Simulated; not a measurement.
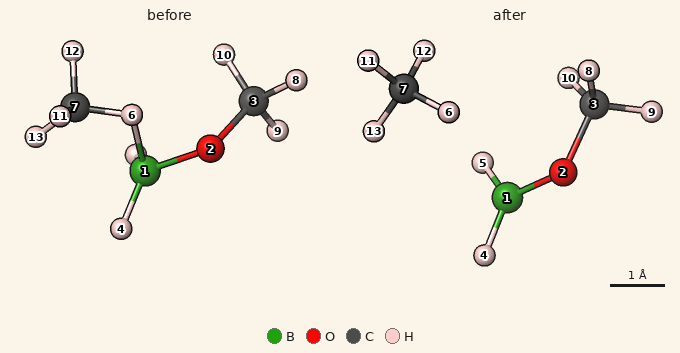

The structure of C2H9BO (started from a transition state, displaced along its imaginary mode) before (left) and after (right) a relaxation, at one scale.

Style: ball-and-stick. Shown at a tilt.

All numbers below come from RKS PBE0-D4/def2-TZVP.

The input:
```yaml
crystal:
  periodic: [false, false, false]
  atoms:
    - {symbol: B, position_ang: [-0.935849, 0.181977, 0.017535]}
    - {symbol: O, position_ang: [-0.130312, -0.174098, 1.148547]}
    - {symbol: C, position_ang: [0.450144, -1.444376, 1.103171]}
    - {symbol: H, position_ang: [-1.807769, 1.001699, 0.223667]}
    - {symbol: H, position_ang: [-1.192893, -0.673984, -0.804700]}
    - {symbol: H, position_ang: [0.365161, 0.758637, -0.073429]}
    - {symbol: C, position_ang: [0.310818, 1.277005, -1.006085]}
    - {symbol: H, position_ang: [1.179287, -1.538286, 1.914348]}
    - {symbol: H, position_ang: [-0.337959, -2.189109, 1.233120]}
    - {symbol: H, position_ang: [0.972249, -1.661067, 0.153001]}
    - {symbol: H, position_ang: [0.565211, 2.267817, -0.649233]}
    - {symbol: H, position_ang: [1.103510, 0.796795, -1.563572]}
    - {symbol: H, position_ang: [-0.541498, 1.396891, -1.696369]}
basis:
  gaussian: {orbitals: def2-TZVP}
hamiltonian: {xc: pbe0, dispersion: d4}
relax: {f_tol: 0.005, max_steps: 200}
```

Launched with:
```bash
dft run in.yaml --threads 4 --pin off --events-out ev --progress --plain --max-ram 9574MiB
```

> What changed between the two?

After 38 accepted moves (46 points after the start) the energy has fallen by 1.558 eV. Largest force component: 2.6 eV/Å at the start, 0.0031 eV/Å at the end. The line search rejected the trial steps at points 7, 10, 14, 18, 21, 31, 38, 44 of the run, counted from 0. The forces were under the threshold at step 41 (counted from 0), but the run went on from there. The largest move after the best rigid fit is that of H11, 1.21 Å. By element the largest moves are H 1.21 Å, B 0.93 Å, O 0.78 Å, C 0.67 Å. Among the contacts that change: B1–H6 1.426 → 3.227 Å, B1–C7 1.950 → 3.457 Å, B1–O2 1.433 → 1.339 Å, H6–C7 1.068 → 1.090 Å. Bonds break, among them: B1–H6 (1.43 → 3.23 Å). Bond angles that change, for instance: H6–C7–H13 129.7° → 109.4°, H6–C7–H11 98.3° → 109.6°, H6–C7–H12 101.4° → 109.7°. Among other motions, groups turn about O2–C3 by about 50°.

A run of the PBE0-D4/def2-TZVP calculation behind this (13 atoms in its input) took 72 s (wall time) on 4 threads of Arm Neoverse V2. The host was shared, so the time is rough. The program was a development build.
